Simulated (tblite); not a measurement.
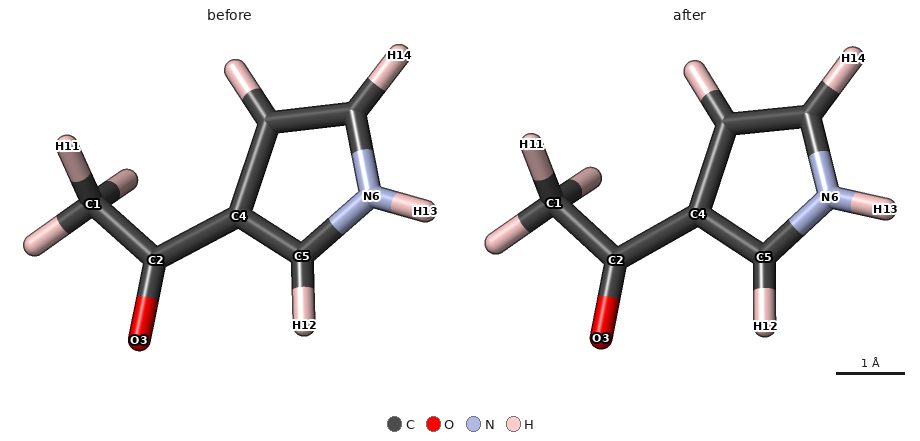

The structure of C₆H₇NO (charge +1, multiplicity 2) before (left) and after (right) a relaxation, at one scale.

Style: stick. Shown at a tilt.

Method: GFN2-xTB geometry optimisation, gas phase in tblite. 

> What changed between the two?

Over 33 geometry steps the energy falls by 0.263 eV. An H atom moves most after the best rigid fit: 0.11 Å. By element the largest moves are H 0.11 Å, C 0.09 Å, O 0.04 Å, N 0.03 Å. Some distances before and after: C–C 1.355 → 1.413 Å, C–C 1.453 → 1.400 Å, C–C 1.436 → 1.394 Å, C–O 1.237 → 1.198 Å. Bond angles that change, for instance: N–C–C 105.0° → 108.7°, N–C–H 121.3° → 123.8°, C–C–C 125.4° → 123.0°.

The GFN2-xTB geometry optimisation behind this (15 atoms in its input) needed 0.32 s (wall time) on one thread of Arm Neoverse N1, with a peak memory of 0.18 GiB. The host was shared with other jobs.
